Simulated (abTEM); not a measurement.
# ScCu along [001]: contrast against defocus

ScCu (space group Pm3̄m, No. 221); a = 3.262 Å. Simulated picture (abTEM, multislice) for a parallel beam of 200 keV electrons through 13 Å of crystal, with a spherical aberration of −15 µm and a 35 mrad aperture. Underfocus counts as positive. On the right, the intensity at the marked columns in five pictures at separate settings of the focus.

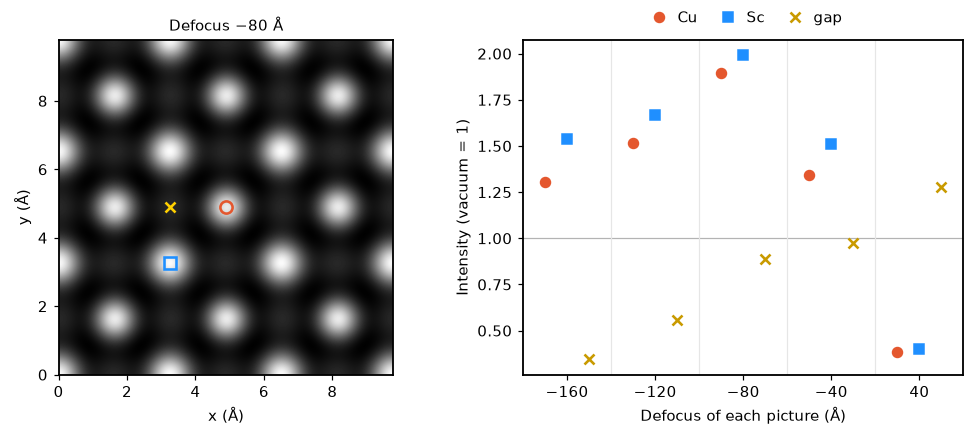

The Sc column is dark at a defocus of 40 Å (0.40 of the vacuum level) and bright at −80 Å (1.99). So a spot's brightness alone doesn't tell whether an atom sits there. In the picture shown, the darkest of these places is the gap between the columns (0.89) and the brightest the Sc column (1.99). The run says nothing on whether this crystal structure is the stable one.

Measured cost: 4 s on 1 thread of Arm Neoverse V2, shared host (abTEM, HRTEM image, ScCu).
